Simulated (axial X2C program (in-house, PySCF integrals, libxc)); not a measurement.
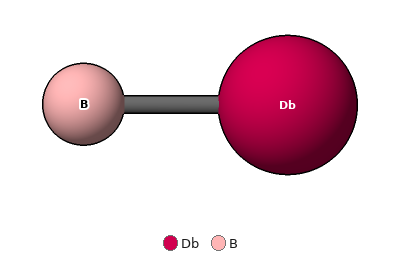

Figure 1. The molecule at the reference distance of 2.153 Å.

**Run report: DbB, relativistic diatomic calculation**

- system: DbB, single determinant with Ω = 4.
- method: PBE0, two-component X2C with atomic mean-field Coulomb and Gaunt terms, Db dyall-cv3z, B dyall-v3z (cores contracted) (axial X2C program (in-house, PySCF integrals, libxc))

Input:
```
{"zs": [105, 5], "q": 0, "bas": ["dyall-cv3z", "dyall-v3z"], "levels": ["PBE0", "HF", "TPSS"], "cc": true, "r0": 2.34, "thr": -1.0, "nmax": 90, "npts": 10, "nst": 2, "ntry": 6}
```

The line is the task of a batch: nuclear charges, charge, bases, the levels to run, a first guess of the distance and further settings. This report covers PBE0 with spin-orbit coupling. The log is that of the reference distance 2.153 Å, started from orbitals converged before.

The run was one of a batch that the task file lists, launched with:
```bash
python <driver script> task.json out
```

Log:
```
two-component X2C + atomic mean field  PBE0
basis functions 264  fitting functions 1219  grid points 5078
iter        total energy     max residual
   1     -39667.874827463     1.06e-05
   2     -39667.874827464     3.21e-06
converged
one-electron -53747.82628100  Coulomb 14634.81552841  exact exchange -155.57387114  xc functional -479.08991583  nuclear repulsion 129.03763852  atomic mean-field constant -49.23792642
```

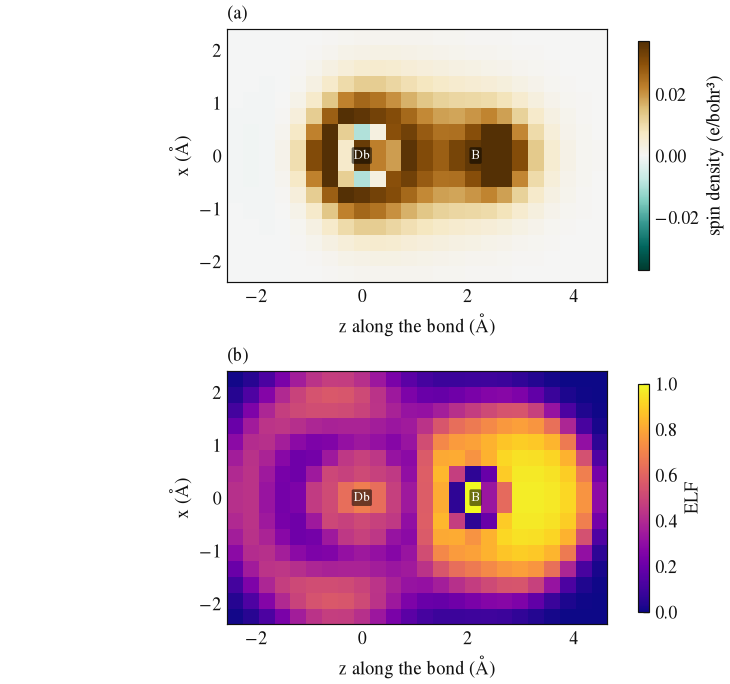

Figure 2. (a) spin density; (b) electron localisation function, in a plane that holds the axis, at 2.15 Å, on points 0.3 Å apart (one half computed, the other mirrored); the structure near the nuclei is finer than these points.

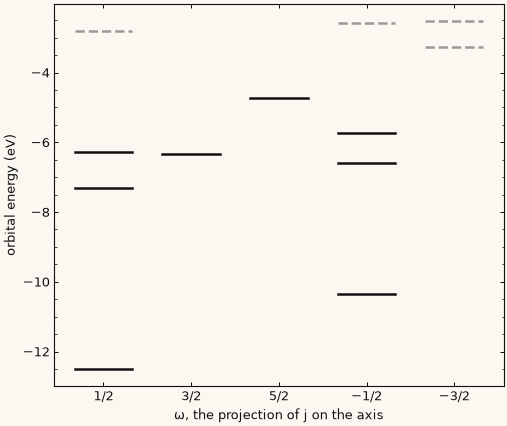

Figure 3. Orbital energies near the frontier at 2.15 Å, filled (solid) and empty (dashed). The highest filled spinor (5/2; 99 % Db d) lies at −4.74 eV, the lowest empty one (−3/2; 94 % Db d, 5 % B p) at −3.27 eV.

Outcome:

| quantity | value |
| --- | --- |
| outcome | not converged in a step after the SCF shown |
| hardware | 1 thread of AMD EPYC (Zen 3), 24 GiB of memory available, shared host |
| wall time | 8.3 s |
| peak memory | 0.58 GiB |

What went wrong:

The SCF whose log is shown converged, but a later step did not. The run therefore gave no full result.
